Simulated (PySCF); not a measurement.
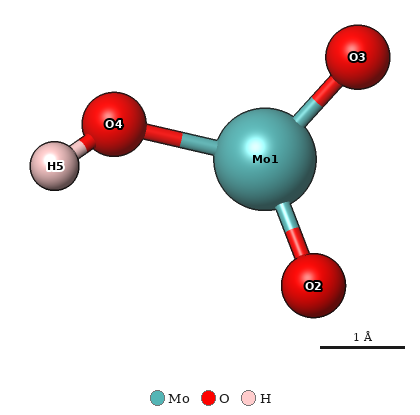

Figure 1. The structure as given in the input (ball-and-stick view, seen on its broad side; atoms are numbered from 1 in the order of the input). Sticks mark near contacts. Bond lengths as drawn: H–O 0.96 Å and Mo–O 1.68 to 1.87 Å.

# Frequency calculation, with input and output: MoO$_{2}$OH

- system: MoO$_{2}$OH, multiplicity 2
- method: UKS-based PBE0, Mo def2-TZVP with ECP28, O def2-TZVP, H def2-TZVP; non-relativistic Hamiltonian with a scalar-relativistic core potential; density fitting (PySCF 2.14.0)

**Input file**
```python
from pyscf import gto, scf, dft
mol = gto.M(atom='''
Mo     0.019793    -0.120624     0.004797
O      0.203248     0.105766     1.659607
O      1.425168     0.241421    -0.840635
O     -1.596463     0.335225    -0.819543
H     -2.395556     0.734929    -0.470163''',
    basis={'Mo': 'def2-TZVP', 'O': 'def2-TZVP', 'H': 'def2-TZVP'},
    ecp={'Mo': 'def2-TZVP'},
    charge=0, spin=1)
mf = dft.UKS(mol, xc='PBE0')
mf.grids.atom_grid = (75, 302)
aux = {'Mo': 'def2-universal-JKFIT', 'O': 'def2-universal-JKFIT', 'H': 'def2-universal-JKFIT'}
mf = mf.density_fit(auxbasis=aux)
mf.conv_tol = 1e-09
mf.diis_space = 10
mf.max_cycle = 60
mf.verbose = 4
mf.kernel()
```

The script is an equivalent of the set-up of the self-consistent field. The run itself was carried out by a driver, which started from the orbitals of the step before it where there was one and computed the further properties.

Launch command:
```bash
OMP_NUM_THREADS=4 python axn.py task.json out
```

**What the program printed**
```
init E= -294.422780323801
  alpha nocc = 20  HOMO = -0.262762308186971  LUMO = -0.0925676603956553
  beta  nocc = 19  HOMO = -0.336865014254563  LUMO = -0.121912897083241
  HOMO = -0.262762308187  LUMO = -0.121912897083  gap/eV = 3.83271
cycle= 1 E= -294.422780323791  delta_E= 9.78e-12  |g|= 6.11e-06  |ddm|= 4.74e-06
  alpha nocc = 20  HOMO = -0.262760984823419  LUMO = -0.0925659961847778
  beta  nocc = 19  HOMO = -0.336866073211542  LUMO = -0.121911370217649
  HOMO = -0.262760984823  LUMO = -0.121911370218  gap/eV = 3.83271
Extra cycle  E= -294.422780323644  delta_E= 1.47e-10  |g|= 2.09e-05  |ddm|= 1.2e-05
converged SCF energy = -294.422780323644  <S^2> = 0.75739953  2S+1 = 2.0073859
```

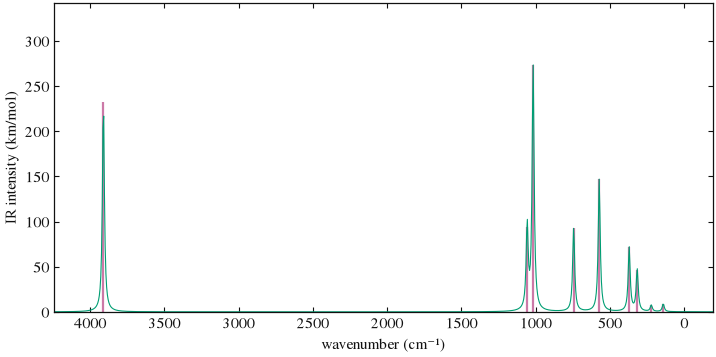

Figure 2. Harmonic infrared spectrum, unscaled: sticks (degenerate modes added up, dark ones marked on the axis) with a Lorentzian envelope of 16 cm⁻¹ full width, scaled to the tallest stick. 9 modes from 140 to 3910 cm⁻¹, none imaginary. The strongest line is at 1016 cm⁻¹ (273 km/mol). All modes, in cm⁻¹ (km/mol): 140 (8.8), 221 (7.1), 315 (47), 369 (71), 571 (148), 743 (93), 1016 (273), 1056 (94), 3910 (232).

**Key numbers**

| quantity | value |
| --- | --- |
| outcome | converged |
| total energy | −294.422780 hartree |
| ⟨S²⟩ | 0.757 |
| zero-point energy | 0.019004 hartree |
| dipole moment | 3.40 D |
| wavenumbers, lowest and highest | 140 and 3910 cm⁻¹ |
| hardware | 4 threads of Arm Neoverse V1, 24 GiB of memory available, shared host |
| wall time | 3 min (CPU time 9.5 min) |
| peak memory | 1.6 GiB |
